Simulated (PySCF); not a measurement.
# NMR shielding calculation, with input and output: C4H14NPSi

The run: NMR shielding calculation of C4H14NPSi. Method and program: GIAO PBE0/pcSseg-1 NMR shielding, non-relativistic, gas phase (PySCF 2.14.0).

The geometry comes from this level: GFN2-xTB. It belongs to a series of runs on one base structure; here: H on N replaced by nPr. Figures and captions count atoms from 1; the log counts them from 0 in places.

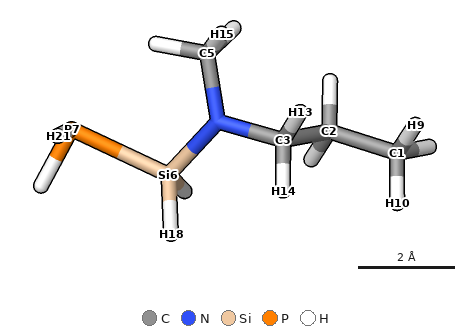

Figure 1. The input geometry (stick view, seen at a tilt; atoms are numbered from 1 in the order of the input). Bond lengths as drawn: C–C 1.52 to 1.53 Å, C–H 1.09 to 1.10 Å, C–N 1.44 Å, H–P 1.38 Å, H–Si 1.47 to 1.48 Å, N–Si 1.71 Å and P–Si 2.24 Å.

**Key numbers**

```json
{"quantity": "outcome", "value": "converged"}
{"quantity": "total energy", "value": "−845.887541 hartree"}
{"quantity": "HOMO", "value": "−6.32 eV"}
{"quantity": "LUMO", "value": "0.50 eV"}
{"quantity": "dipole moment", "value": "1.29 D"}
{"quantity": "isotropic shielding, C", "value": "127.5 to 173.9 ppm"}
{"quantity": "isotropic shielding, N", "value": "242.2 ppm"}
{"quantity": "isotropic shielding, Si", "value": "380.6 ppm"}
{"quantity": "isotropic shielding, P", "value": "623.9 ppm"}
{"quantity": "isotropic shielding, H", "value": "26.5 to 31.0 ppm"}
{"quantity": "hardware", "value": "1 CPU thread, shared host"}
{"quantity": "wall time", "value": "36 s"}
{"quantity": "peak memory", "value": "0.93 GiB"}
```

**The input**
```
{"job": {"kind": "nmr", "xc": "PBE0", "basis": "pcSseg-1"}, "charge": 0, "multiplicity": 1}
C     -3.092872     0.437533    -0.238844
C     -1.742542    -0.247465    -0.076171
C     -0.652797     0.750494     0.321016
N      0.656645     0.160783     0.466628
C      0.850162    -0.559573     1.702116
Si     1.623396    -0.087094    -0.927807
P      3.598180    -0.871981    -0.221677
H     -3.854146    -0.282415    -0.528756
H     -3.398766     0.902735     0.695740
H     -3.039258     1.209536    -1.003204
H     -1.819595    -1.025292     0.685471
H     -1.448721    -0.723242    -1.013405
H     -0.927474     1.232298     1.266438
H     -0.588411     1.523532    -0.447718
H      0.645051     0.100853     2.549615
H      1.884973    -0.896880     1.765937
H      0.198792    -1.435882     1.782589
H      1.691972     1.218308    -1.597814
H      1.145896    -1.081560    -1.911237
H      4.223665    -0.631821    -1.426910
H      4.036933     0.324076     0.312224
```

The first line tells a small driver script what to run in PySCF; the rest is the geometry in Å.

Command:
```bash
OMP_NUM_THREADS=1 python <driver script> task.json out
```

**The program's output**
```
coarse grid: 17336 points
cycle   1  E = -845.8025681313  dE =  4.944e-01  |g| = 4.113e-01  |ddm| = 3.907e+00
cycle   2  E = -845.7863696886  dE =  1.620e-02  |g| = 4.983e-01  |ddm| = 9.753e-01
cycle   3  E = -845.8461992355  dE = -5.983e-02  |g| = 7.258e-02  |ddm| = 5.901e-01
cycle   4  E = -845.8471000633  dE = -9.008e-04  |g| = 3.206e-02  |ddm| = 9.385e-02
cycle   5  E = -845.8473237177  dE = -2.237e-04  |g| = 4.968e-03  |ddm| = 3.242e-02
cycle   6  E = -845.8473289715  dE = -5.254e-06  |g| = 1.460e-03  |ddm| = 6.442e-03
final grid: 154888 points
cycle   7  E = -845.8875190510  dE = -4.215e-05  |g| = 9.232e-03  |ddm| = 3.245e-02
cycle   8  E = -845.8875089575  dE =  1.009e-05  |g| = 1.118e-02  |ddm| = 2.032e-02
cycle   9  E = -845.8875409047  dE = -3.195e-05  |g| = 1.082e-03  |ddm| = 1.171e-02
cycle  10  E = -845.8875411379  dE = -2.332e-07  |g| = 2.575e-04  |ddm| = 1.210e-03
cycle  11  E = -845.8875411510  dE = -1.313e-08  |g| = 5.575e-05  |ddm| = 2.670e-04
cycle  12  E = -845.8875411517  dE = -6.478e-10  |g| = 1.892e-05  |ddm| = 7.545e-05
```

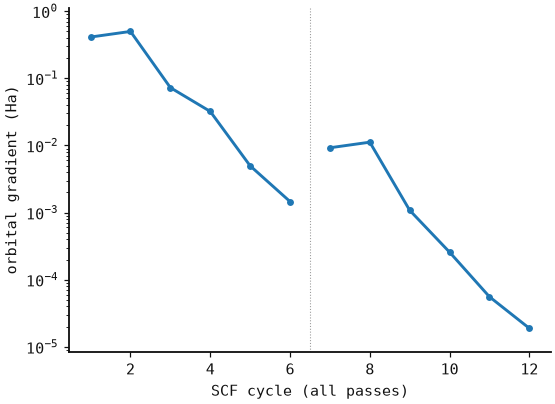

Figure 2. Convergence of the self-consistent field: orbital gradient against the SCF cycle. The dotted line marks the change from a coarse to the final integration grid. The first 6 cycles use a coarse grid, the final grid takes over at cycle 7, and the field converges after 12 cycles in all.

```
converged SCF energy = -845.8875411517

GIAO shielding tensors (ppm)
atom      isotropic    diamagn.    paramagn.     s11        s22        s33       span
  0 C      173.902     245.408     -71.506    165.960    167.322    188.425     22.465
  1 C      164.121     250.196     -86.075    147.501    169.217    175.645     28.144
  2 C      127.464     246.811    -119.347     99.190    120.144    163.060     63.870
  3 N      242.222     329.650     -87.428    215.955    227.612    283.098     67.143
  4 C      147.935     245.691     -97.756    124.201    137.261    182.344     58.144
  5 Si     380.595     882.661    -502.066    313.274    365.170    463.342    150.068
  6 P      623.897     968.480    -344.582    545.259    618.184    708.248    162.989
  7 H       30.450      27.302       3.148     25.781     27.632     37.937     12.156
  8 H       30.987      28.697       2.291     26.396     29.099     37.467     11.071
  9 H       30.912      29.219       1.693     26.326     29.279     37.132     10.806
 10 H       29.887      32.875      -2.988     24.231     31.431     33.999      9.768
 11 H       30.437      33.451      -3.014     24.931     31.350     35.029     10.098
 12 H       29.112      33.195      -4.084     24.128     29.724     33.483      9.355
 13 H       28.784      33.751      -4.967     23.657     29.778     32.918      9.260
 14 H       29.446      30.312      -0.866     25.495     26.476     36.367     10.873
 15 H       28.719      30.993      -2.274     21.804     31.041     33.311     11.507
 16 H       28.929      31.082      -2.154     24.078     27.369     35.340     11.263
 17 H       26.469      31.826      -5.357     22.569     25.427     31.411      8.842
 18 H       26.487      31.176      -4.689     21.888     25.971     31.602      9.714
 19 H       30.920      29.847       1.073     25.811     26.903     40.047     14.236
 20 H       30.640      31.012      -0.372     25.061     28.009     38.850     13.789
```

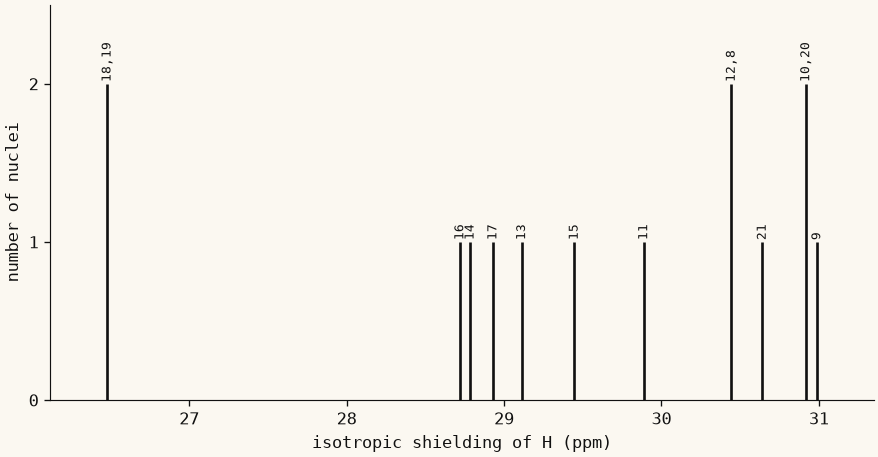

Figure 3. Isotropic shieldings of the hydrogen nuclei in this fixed geometry, labelled by atom number; shielding grows to the right, so chemical shift grows to the left. The least shielded is H18 (26.5 ppm), the most shielded H9 (31.0 ppm).

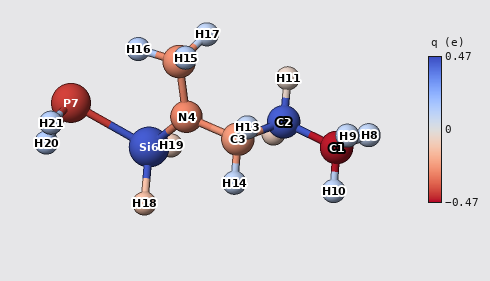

Figure 4. ESP-fitted charges, as the colour of each atom (ball-and-stick view, seen at a tilt; atoms are numbered from 1 in the order of the input). By element: C −0.45 to +0.43, N −0.27, Si +0.44, P −0.40 and H −0.13 to +0.13 e.

Hardware used: one thread of Arm Neoverse V2. The machine was shared with other jobs.
